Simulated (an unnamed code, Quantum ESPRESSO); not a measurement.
# Band line-up of the CuI/InP(110) superlattice, 5 + 5 layers, a = 5.9 Å, part 4 of 8

How do the band edges meet in the CuI/InP(110) superlattice, 5 + 5 layers, a = 5.9 Å?

Quantum ESPRESSO 7.5; plane-wave DFT, LDA, GBRV ultrasoft pseudopotentials; cross-check by the unnamed code with PAW datasets.

So far. Step 3 (SCF with pw.x of bulk CuI): The run needed 19 iterations to bring the estimated error under 1e-07 Ry. Step 6 (Planar and running averages of bulk CuI): In a crystal the running mean should be flat; that of average.x keeps a ripple of 0.33 eV. The line-up therefore uses an exact Fourier window on the same potential.

## 7. SCF with pw.x of bulk InP

System of this step: InP, zinc blende at a = 5.9 Å. It takes space group F-43m (No. 216, cubic). The conventional cell has a = 5.900 Å, b = 5.900 Å, c = 5.900 Å, α = 90.00°, β = 90.00°, γ = 90.00°. In has 4 P at 2.55 Å nearest. P has 4 In at 2.55 Å nearest. Farther neighbours are not listed.

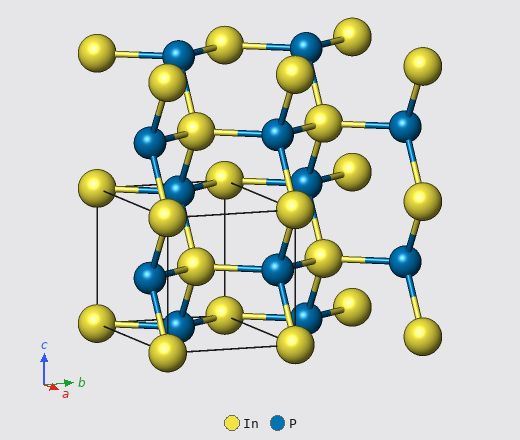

The cell of this step (indium yellow, phosphorus blue). 1×2×2 cells are drawn. Some periodic images of atoms are drawn too.

The input, b.in:

```
&control
  prefix = 'b'
  outdir = './out'
  pseudo_dir = './pseudo'
  calculation = 'scf'
  tprnfor = .true.
/
&system
  ibrav = 0
  nat = 4
  ntyp = 2
  ecutwfc = 40
  ecutrho = 200
  occupations = 'smearing'
  smearing = 'fd'
  degauss = 0.002
/
&electrons
  conv_thr = 1e-07
  mixing_beta = 0.5
  electron_maxstep = 120
/
ATOMIC_SPECIES
  In  114.8180  in_lda_v1.4.uspp.F.UPF
  P   30.9738  p_lda_v1.5.uspp.F.UPF
CELL_PARAMETERS angstrom
  5.90000000000000 0.00000000000000 0.00000000000000
  0.00000000000000 4.17193000900063 0.00000000000000
  0.00000000000000 0.00000000000000 4.17193000900063
ATOMIC_POSITIONS crystal
  In  0.000000000000 0.000000000000 0.000000000000
  P   0.250000000000 0.500000000000 0.000000000000
  In  0.500000000000 0.500000000000 0.500000000000
  P   0.750000000000 0.000000000000 0.500000000000
K_POINTS automatic
  6 8 8 0 0 0
```

On the command line:

```bash
> OMP_NUM_THREADS=1 mpirun -n 4 pw.x -nk 4 -in b.in > b.out
```

What it wrote:

```text
[banner, memory and clock lines left out]
Program PWSCF v.7.5 starts

          URL

     Found identity + ( -0.5000 -0.5000 -0.5000) symmetry
     This is a supercell, fractional translations are disabled
     Message from routine setup:
     using ibrav=0 with symmetry is DISCOURAGED, use correct ibrav instead

     G-vector sticks info

     bravais-lattice index     =            0
     lattice parameter (alat)  =      11.1494  a.u.
     unit-cell volume          =     692.9831 (a.u.)^3
     number of atoms/cell      =            4
     number of atomic types    =            2
     number of electrons       =        36.00
     number of Kohn-Sham states=           22
     kinetic-energy cutoff     =      40.0000  Ry
     charge density cutoff     =     200.0000  Ry
     scf convergence threshold =      1.0E-07
     mixing beta               =       0.5000
     number of iterations used =            8  plain     mixing
     Exchange-correlation=  SLA  PZ   NOGX NOGC
                           (   1   1   0   0   0   0   0)

     celldm(1)=  11.149384  celldm(2)=   0.000000  celldm(3)=   0.000000
     celldm(4)=   0.000000  celldm(5)=   0.000000  celldm(6)=   0.000000

     crystal axes: (cart. coord. in units of alat)
               a(1) = (   1.000000   0.000000   0.000000 )
               a(2) = (   0.000000   0.707107   0.000000 )
               a(3) = (   0.000000   0.000000   0.707107 )

     reciprocal axes: (cart. coord. in units 2 pi/alat)
               b(1) = (  1.000000  0.000000  0.000000 )
               b(2) = (  0.000000  1.414214  0.000000 )
               b(3) = (  0.000000  0.000000  1.414214 )

     PseudoPot. # 1 for In read from file:
     ./pseudo/in_lda_v1.4.uspp.F.UPF
     Pseudo is Ultrasoft + core correction, Zval = 13.0
     Generated by new atomic code, or converted to UPF format
     Using radial grid of  889 points,  6 beta functions with:
                l(1) =   0
                l(2) =   0
                l(3) =   1
                l(4) =   1
                l(5) =   2
                l(6) =   2
     Q(r) pseudized with  6 coefficients,  rinner =    1.400   1.400   1.400
                                                       1.400   1.400

     PseudoPot. # 2 for P  read from file:
     ./pseudo/p_lda_v1.5.uspp.F.UPF
     Pseudo is Ultrasoft + core correction, Zval =  5.0
     Generated by new atomic code, or converted to UPF format
     Using radial grid of  903 points,  6 beta functions with:
                l(1) =   0
                l(2) =   0
                l(3) =   1
                l(4) =   1
                l(5) =   2
                l(6) =   2
     Q(r) pseudized with  8 coefficients,  rinner =    1.300   1.300   1.300
                                                       1.300   1.300

     atomic species   valence    mass     pseudopotential
     In               13.00   114.81800     In( 1.00)
     P                 5.00    30.97380     P ( 1.00)

      8 Sym. Ops. (no inversion) found

   Cartesian axes

     site n.     atom                  positions (alat units)
         1        In     tau(   1) = (   0.0000000   0.0000000   0.0000000  )
         2        P      tau(   2) = (   0.2500000   0.3535534   0.0000000  )
         3        In     tau(   3) = (   0.5000000   0.3535534   0.3535534  )
         4        P      tau(   4) = (   0.7500000   0.0000000   0.3535534  )

     number of k points=    60  Fermi-Dirac smearing, width (Ry)=  0.0020
                       cart. coord. in units 2pi/alat
        k(    1) = (   0.0000000   0.0000000   0.0000000), wk =   0.0052083
        k(    2) = (   0.0000000   0.0000000   0.1767767), wk =   0.0208333
        k(    3) = (   0.0000000   0.0000000   0.3535534), wk =   0.0208333
        k(    4) = (   0.0000000   0.0000000   0.5303301), wk =   0.0208333
        k(    5) = (   0.0000000   0.0000000  -0.7071068), wk =   0.0104167
        k(    6) = (   0.0000000   0.1767767   0.1767767), wk =   0.0208333
        k(    7) = (   0.0000000   0.1767767   0.3535534), wk =   0.0416667
        k(    8) = (   0.0000000   0.1767767   0.5303301), wk =   0.0416667
        k(    9) = (   0.0000000   0.1767767  -0.7071068), wk =   0.0208333
        k(   10) = (   0.0000000   0.3535534   0.3535534), wk =   0.0208333
        k(   11) = (   0.0000000   0.3535534   0.5303301), wk =   0.0416667
        k(   12) = (   0.0000000   0.3535534  -0.7071068), wk =   0.0208333
        k(   13) = (   0.0000000   0.5303301   0.5303301), wk =   0.0208333
        k(   14) = (   0.0000000   0.5303301  -0.7071068), wk =   0.0208333
        k(   15) = (   0.0000000  -0.7071068  -0.7071068), wk =   0.0052083
        k(   16) = (   0.1666667   0.0000000   0.0000000), wk =   0.0104167
        k(   17) = (   0.1666667   0.0000000   0.1767767), wk =   0.0416667
        k(   18) = (   0.1666667   0.0000000   0.3535534), wk =   0.0416667
        k(   19) = (   0.1666667   0.0000000   0.5303301), wk =   0.0416667
        k(   20) = (   0.1666667   0.0000000  -0.7071068), wk =   0.0208333
        k(   21) = (   0.1666667   0.1767767   0.1767767), wk =   0.0416667
        k(   22) = (   0.1666667   0.1767767   0.3535534), wk =   0.0833333
        k(   23) = (   0.1666667   0.1767767   0.5303301), wk =   0.0833333
        k(   24) = (   0.1666667   0.1767767  -0.7071068), wk =   0.0416667
        k(   25) = (   0.1666667   0.3535534   0.3535534), wk =   0.0416667
        k(   26) = (   0.1666667   0.3535534   0.5303301), wk =   0.0833333
        k(   27) = (   0.1666667   0.3535534  -0.7071068), wk =   0.0416667
        k(   28) = (   0.1666667   0.5303301   0.5303301), wk =   0.0416667
        k(   29) = (   0.1666667   0.5303301  -0.7071068), wk =   0.0416667
        k(   30) = (   0.1666667  -0.7071068  -0.7071068), wk =   0.0104167
        k(   31) = (   0.3333333   0.0000000   0.0000000), wk =   0.0104167
        k(   32) = (   0.3333333   0.0000000   0.1767767), wk =   0.0416667
        k(   33) = (   0.3333333   0.0000000   0.3535534), wk =   0.0416667
        k(   34) = (   0.3333333   0.0000000   0.5303301), wk =   0.0416667
        k(   35) = (   0.3333333   0.0000000  -0.7071068), wk =   0.0208333
        k(   36) = (   0.3333333   0.1767767   0.1767767), wk =   0.0416667
        k(   37) = (   0.3333333   0.1767767   0.3535534), wk =   0.0833333
        k(   38) = (   0.3333333   0.1767767   0.5303301), wk =   0.0833333
        k(   39) = (   0.3333333   0.1767767  -0.7071068), wk =   0.0416667
        k(   40) = (   0.3333333   0.3535534   0.3535534), wk =   0.0416667
        k(   41) = (   0.3333333   0.3535534   0.5303301), wk =   0.0833333
[...]
5.5010   5.5011   8.2196   8.2197  11.0198  11.0198

          k = 0.3333 0.1768 0.1768 (  2958 PWs)   bands (ev):

    -7.7603  -7.6901  -7.6095  -7.6038  -7.5733  -7.5611  -7.5112  -7.4923
    -7.4792  -7.4653  -4.3315  -3.3332   1.7063   3.4104   4.0633   4.7003
     5.0953   6.0727   8.8226   9.3677   9.7119  10.3312

          k = 0.3333 0.1768 0.3536 (  2964 PWs)   bands (ev):

    -7.7542  -7.7081  -7.6025  -7.5986  -7.5836  -7.5660  -7.4995  -7.4897
    -7.4782  -7.4708  -4.0314  -3.1631   1.3256   2.5539   3.8214   4.8692
     4.9145   5.9157   8.6908   9.5512  10.5230  10.9428

          k = 0.3333 0.1768 0.5303 (  2952 PWs)   bands (ev):

    -7.7522  -7.7316  -7.5952  -7.5897  -7.5879  -7.5744  -7.4881  -7.4871
    -7.4746  -7.4728  -3.6055  -3.0513   0.9065   1.5908   4.0577   4.9720
     5.0843   5.4316   8.5617   9.1299  10.6203  10.7843

          k = 0.3333 0.1768-0.7071 (  2952 PWs)   bands (ev):

    -7.7475  -7.7473  -7.5903  -7.5899  -7.5825  -7.5823  -7.4861  -7.4859
    -7.4714  -7.4712  -3.2065  -3.2064   0.9581   0.9582   4.5910   4.5910
     5.2148   5.2148   8.6941   8.6942  10.7291  10.7292

          k = 0.3333 0.3536 0.3536 (  2966 PWs)   bands (ev):

    -7.7555  -7.7276  -7.5927  -7.5856  -7.5834  -7.5626  -7.4960  -7.4946
    -7.4778  -7.4745  -3.7437  -2.9881   1.2098   2.2347   3.3290   4.2055
     4.9144   5.5286   9.4254   9.5064  10.4485  11.2389

          k = 0.3333 0.3536 0.5303 (  2968 PWs)   bands (ev):

    -7.7613  -7.7491  -7.5844  -7.5788  -7.5708  -7.5625  -7.5003  -7.4955
    -7.4754  -7.4699  -3.3394  -2.8561   0.9550   1.5508   3.3623   4.0446
     4.9236   4.9934   9.0349   9.3922  10.4508  11.2086

          k = 0.3333 0.3536-0.7071 (  2964 PWs)   bands (ev):

    -7.7616  -7.7615  -7.5789  -7.5787  -7.5644  -7.5640  -7.4997  -7.4995
    -7.4693  -7.4690  -2.9739  -2.9738   1.0091   1.0093   3.7700   3.7700
     4.8293   4.8293   9.0268   9.0268  10.8350  10.8351

          k = 0.3333 0.5303 0.5303 (  2972 PWs)   bands (ev):

    -7.7732  -7.7679  -7.5739  -7.5696  -7.5523  -7.5502  -7.5091  -7.5059
    -7.4714  -7.4674  -2.9787  -2.6674   0.8780   1.2473   3.1358   3.6649
     4.4191   4.6258   8.9101   9.8178  10.0217  11.1136

          k = 0.3333 0.5303-0.7071 (  2974 PWs)   bands (ev):

    -7.7772  -7.7772  -7.5681  -7.5681  -7.5457  -7.5453  -7.5109  -7.5106
    -7.4673  -7.4670  -2.6912  -2.6912   0.9049   0.9051   3.4291   3.4291
     4.2749   4.2749   9.2445   9.2445  10.5019  10.5019

          k = 0.3333-0.7071-0.7071 (  2976 PWs)   bands (ev):

    -7.7839  -7.7839  -7.5635  -7.5635  -7.5399  -7.5397  -7.5138  -7.5137
    -7.4659  -7.4655  -2.5515  -2.5515   0.7839   0.7841   3.6995   3.6995
     3.7150   3.7150   9.6319   9.6319   9.9270   9.9270

          k =-0.5000 0.0000 0.0000 (  2950 PWs)   bands (ev):

    -7.7279  -7.7273  -7.5835  -7.5835  -7.5829  -7.5829  -7.5086  -7.5081
    -7.4699  -7.4694  -4.0705  -4.0704   3.0648   3.0648   5.0820   5.0820
     5.0821   5.0821   8.8130   8.8130   9.3926   9.3927

          k =-0.5000 0.0000 0.1768 (  2948 PWs)   bands (ev):

    -7.7267  -7.7262  -7.5882  -7.5878  -7.5849  -7.5844  -7.5045  -7.5039
    -7.4705  -7.4700  -3.9758  -3.9757   2.7217   2.7218   4.9833   4.9833
     5.1389   5.1390   9.0572   9.0574   9.7057   9.7058

          k =-0.5000 0.0000 0.3536 (  2952 PWs)   bands (ev):

    -7.7289  -7.7286  -7.5949  -7.5946  -7.5888  -7.5883  -7.4932  -7.4927
    -7.4720  -7.4715  -3.7210  -3.7209   1.8862   1.8863   5.0528   5.0528
     5.2844   5.2845   8.7122   8.7123  10.6088  10.6089

          k =-0.5000 0.0000 0.5303 (  2944 PWs)   bands (ev):

    -7.7384  -7.7382  -7.5954  -7.5952  -7.5927  -7.5922  -7.4800  -7.4795
    -7.4733  -7.4728  -3.4120  -3.4119   1.0758   1.0759   5.3322   5.3322
     5.4438   5.4439   8.0665   8.0666  11.0010  11.0012

          k =-0.5000 0.0000-0.7071 (  2952 PWs)   bands (ev):

    -7.7440  -7.7439  -7.5944  -7.5943  -7.5941  -7.5940  -7.4740  -7.4738
    -7.4735  -7.4734  -3.2592  -3.2591   0.7366   0.7367   5.5146   5.5146
     5.5147   5.5148   7.7293   7.7294  11.1764  11.1764

          k =-0.5000 0.1768 0.1768 (  2952 PWs)   bands (ev):

    -7.7262  -7.7258  -7.5912  -7.5908  -7.5852  -7.5849  -7.5010  -7.5005
    -7.4722  -7.4716  -3.8823  -3.8822   2.5275   2.5275   4.5070   4.5070
     5.4161   5.4161   9.4543   9.4544   9.8394   9.8395

          k =-0.5000 0.1768 0.3536 (  2958 PWs)   bands (ev):

    -7.7305  -7.7302  -7.5933  -7.5928  -7.5871  -7.5868  -7.4918  -7.4912
    -7.4754  -7.4749  -3.6304  -3.6303   1.8714   1.8715   4.3288   4.3288
     5.5425   5.5425   9.0907   9.0907  10.7800  10.7801

          k =-0.5000 0.1768 0.5303 (  2970 PWs)   bands (ev):

    -7.7412  -7.7411  -7.5917  -7.5914  -7.5880  -7.5880  -7.4806  -7.4801
    -7.4777  -7.4773  -3.3250  -3.3250   1.1201   1.1202   4.5595   4.5595
     5.4873   5.4873   8.6201   8.6202  10.9418  10.9418

          k =-0.5000 0.1768-0.7071 (  2968 PWs)   bands (ev):

    -7.7471  -7.7469  -7.5921  -7.5918  -7.5867  -7.5864  -7.4794  -7.4789
    -7.4743  -7.4738  -3.1740  -3.1740   0.7937   0.7938   4.7889   4.7890
     5.3454   5.3454   8.4476   8.4476  10.8353  10.8354

          k =-0.5000 0.3536 0.3536 (  2956 PWs)   bands (ev):

    -7.7384  -7.7382  -7.5883  -7.5880  -7.5807  -7.5807  -7.4877  -7.4872
    -7.4820  -7.4815  -3.3865  -3.3864   1.6664   1.6664   3.6673   3.6673
     5.4607   5.4607   9.2769   9.2769  11.3541  11.3542

          k =-0.5000 0.3536 0.5303 (  2972 PWs)   bands (ev):

    -7.7510  -7.7509  -7.5862  -7.5861  -7.5709  -7.5706  -7.4900  -7.4895
    -7.4784  -7.4779  -3.0908  -3.0908   1.1731   1.1733   3.6346   3.6346
     5.1150   5.1150   9.3184   9.3184  10.9017  10.9018

          k =-0.5000 0.3536-0.7071 (  2988 PWs)   bands (ev):

    -7.7570  -7.7569  -7.5859  -7.5857  -7.5668  -7.5664  -7.4920  -7.4915
    -7.4746  -7.4741  -2.9449  -2.9449   0.9044   0.9045   3.7881   3.7882
     4.8592   4.8592   9.4398   9.4398  10.5323  10.5324

          k =-0.5000 0.5303 0.5303 (  2964 PWs)   bands (ev):

    -7.7635  -7.7634  -7.5808  -7.5807  -7.5532  -7.5528  -7.4996  -7.4992
    -7.4756  -7.4751  -2.8074  -2.8074   1.0421   1.0423   3.2636   3.2636
     4.5441   4.5441   9.7781   9.7781  11.1050  11.1051

          k =-0.5000 0.5303-0.7071 (  2964 PWs)   bands (ev):

    -7.7691  -7.7691  -7.5785  -7.5785  -7.5468  -7.5464  -7.5031  -7.5026
    -7.4735  -7.4730  -2.6680  -2.6680   0.8984   0.8986   3.3300   3.3300
     4.1871   4.1871  10.1474  10.1475  10.7138  10.7139

          k =-0.5000-0.7071-0.7071 (  2960 PWs)   bands (ev):

    -7.7746  -7.7746  -7.5750  -7.5750  -7.5404  -7.5401  -7.5064  -7.5061
    -7.4724  -7.4719  -2.5320  -2.5320   0.8223   0.8225   3.5561   3.5561
     3.5860   3.5860  10.6484  10.6485  10.6591  10.6591

     the Fermi energy is     6.6765 ev

!    total energy              =    -297.40505803 Ry
     estimated scf accuracy    <       0.00000002 Ry
     smearing contrib. (-TS)   =      -0.00000047 Ry
     internal energy E=F+TS    =    -297.40505756 Ry

     The total energy is F=E-TS. E is the sum of the following terms:
     one-electron contribution =    -113.55348203 Ry
     hartree contribution      =      80.63466406 Ry
     xc contribution           =     -86.23156532 Ry
     ewald contribution        =    -178.25467427 Ry

     convergence has been achieved in   8 iterations

     Forces acting on atoms (cartesian axes, Ry/au):

     atom    1 type  1   force =     0.00000000    0.00000000    0.00000000
     atom    2 type  2   force =    -0.00000204    0.00000000    0.00000000
     atom    3 type  1   force =     0.00000000    0.00000000    0.00000000
     atom    4 type  2   force =     0.00000204    0.00000000    0.00000000

     Total force =     0.000003     Total SCF correction =     0.000118
     SCF correction compared to forces is large: reduce conv_thr to get better values

     XML data file, charge density, pseudopotentials, collected wavefunctions

```

Numbers from this step:

- free energy: -4046.4020 eV
- Fermi energy: 6.676 eV

(Part 4 of 8 ends here.)

[Logs are printed without paths, hosts, clocks, repeated set-up lines and the standing remarks that a program may print on its own settings, such as how far it seeks lower states.]

[Hosts, paths, dates, database ids (printed as entryN), source tags and the programs' standing remarks are cut or masked in the printed files.]

[Maps of the electrostatic potential energy from the unnamed code leave out the sawtooth potential of an applied field or a dipole correction, so their vacuum need not be flat; planar profiles and work functions include it.]
